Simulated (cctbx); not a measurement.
# Bonding in the diffraction of PbI₂

PbI₂ in the trigonal space group P3̄m1, a = 4.691 Å and c = 7.480 Å. Static structure factors of the conventional cell, from a density by PBE in GPAW (a 450 eV cutoff and 5 × 5 × 3 k-points), are set against those of free spherical atoms at the same places. The cell and the atoms were relaxed with PBE first. The right panel gives the relative changes of the structure factors for X-rays and for electrons, without the weakest reflections.

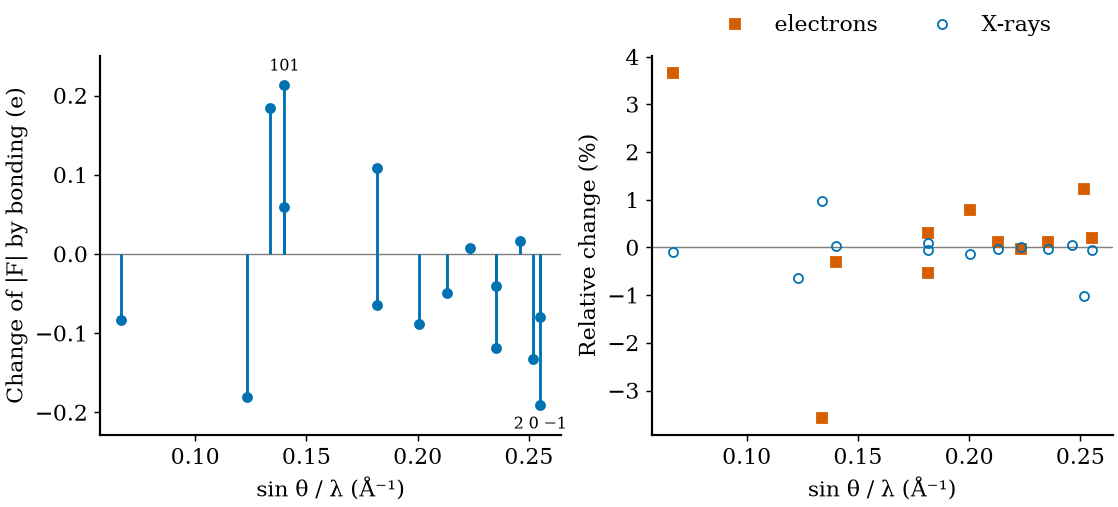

Among the reflections shown the largest change is on 101: |F| goes from 6.76 to 6.97 e, a change of +3.2 %. Electrons feel the nuclei and the electrons together, and at low angles the two nearly cancel, so the same change of density weighs more: for electrons the structure factor of 001 changes by 3.7 %, for X-rays by −0.1 %.

| reflection | d (Å) | free atoms (e) | crystal (e) | change (e) |
| --- | --- | --- | --- | --- |
| 001 | 7.480 | 81.47 | 81.38 | −0.083 |
| 100 | 4.062 | 28.15 | 27.97 | −0.181 |
| 002 | 3.740 | 18.77 | 18.95 | 0.184 |
| 101 | 3.570 | 6.76 | 6.97 | 0.213 |
| 1 0 −1 | 3.570 | 154.03 | 154.09 | 0.059 |
| 102 | 2.752 | 112.05 | 111.99 | −0.064 |
| 1 0 −2 | 2.752 | 117.02 | 117.13 | 0.108 |
| 003 | 2.493 | 65.28 | 65.19 | −0.088 |

Values given without a source come from calculations.

Measured cost of this study's runs, whether or not they are used above (PbI2), all on 1 thread of Intel Xeon at 2.80GHz (Skylake/Cascade Lake), shared host:

| program | run | level | atoms | k-mesh | cutoff | wall time |
| --- | --- | --- | --- | --- | --- | --- |
| GPAW | SCF and density | PBE | 3 | 5×5×3 | 450 eV | 27 s |
| cctbx | structure factors | – | – | – | – | 0.69 s |

Each time is that of one step. Some steps read the files of earlier runs, which need not all be listed here.
